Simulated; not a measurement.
```csv
atom,x (Å),y (Å),z (Å)
N,-0.8718,0.4837,-1.0883
Si,0.6143,0.2669,-0.2920
C,0.2350,-0.5931,1.3400
S,-1.2283,-1.1342,1.7463
H,-1.6742,-0.0043,-0.7180
H,-0.9615,0.7139,-2.0617
H,1.6081,-0.5873,-1.0086
H,1.3088,1.5476,0.0194
H,1.0581,-0.7394,2.0460
```

Geometry: PBE0-D4/def2-TZVP.

Method: RKS PBE0-D4/def2-TZVPP.

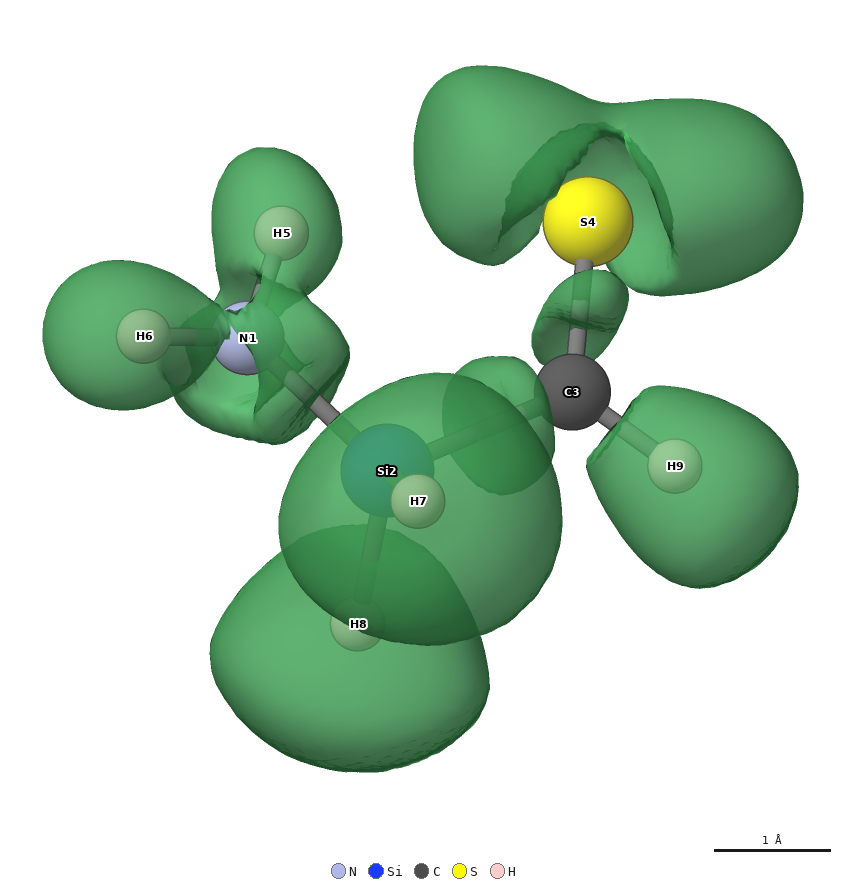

CH5NSSi (SMILES N[SiH2]C=S). Isosurface of the ELF at 0.8 (green), seen at a tilt. Only the valence region is drawn (cores and ρ < 0.01 e/Å³ removed).

Describe the localisation domains.

The ELF exceeds this value in one region between bonded C–S atoms (shared pairs), one region between bonded C–Si atoms (shared pairs), three regions around hydrogen nuclei, one ring or bowl of non-bonding electrons around S and one joined region spread over several atoms (H, N), in which their bonds and any lone pairs are merged.

Values along some short contacts:
C–S (1.61 Å): the ELF peaks at about 0.90 between the atoms, as expected for localised, covalent bonding. Si–N (1.70 Å): the ELF peaks at about 0.90 between the atoms: a shared but strongly polarised pair.

The PBE0-D4/def2-TZVPP single point behind this (9 atoms in its input) took 3.9 s of wall time on 2 threads of Arm Neoverse V1. The command was `dft run in.yaml --threads 2 --pin off --events-out ev --progress --plain --max-ram 4352MiB`. The host was shared, so the time is rough. The program was a development build.
